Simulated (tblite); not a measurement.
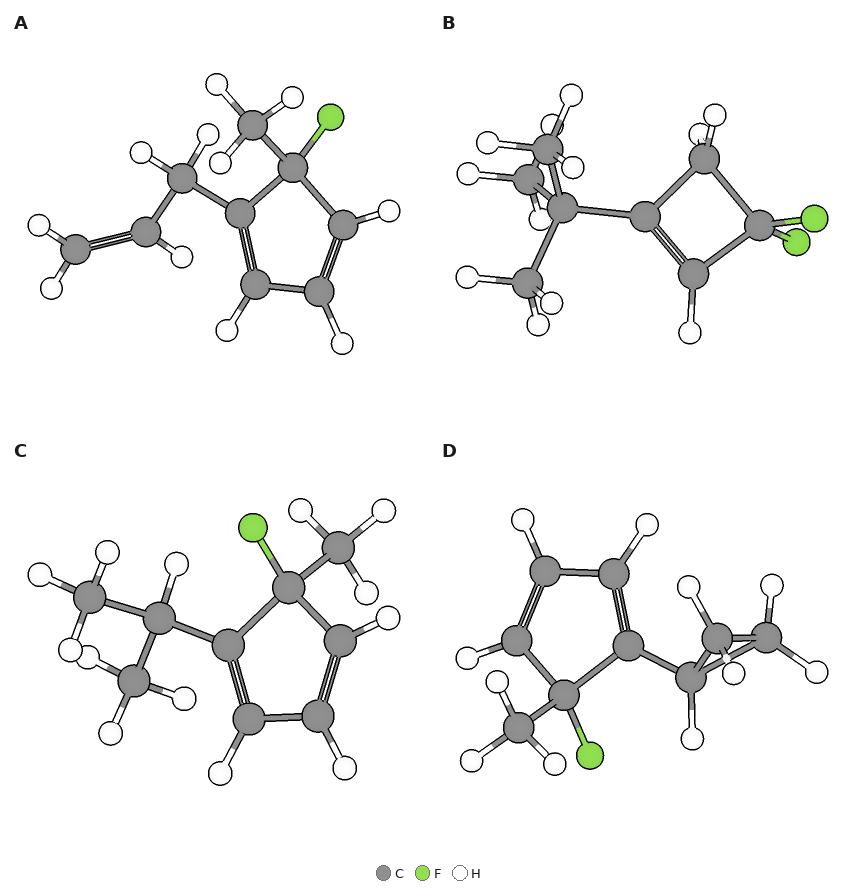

(Drawn from a calculation with tblite.)

**Which panel belongs to which SMILES?**
(1) CC(C)C1=CC=C[C@]1(C)F
(2) CC(C)(C)C1=CC(F)(F)C1
(3) C=CCC1=CC=C[C@@]1(C)F
(4) C[C@@]1(F)C=CC=C1C1CC1

A is (3), B is (2), C is (1), D is (4).

Cost: 4 timed runs behind this (inputs of 21 to 23 atoms) needed 0.68 to 0.95 s of wall time each, on one thread of Arm Neoverse V1 or Arm Neoverse V2. The hosts were shared with other jobs.
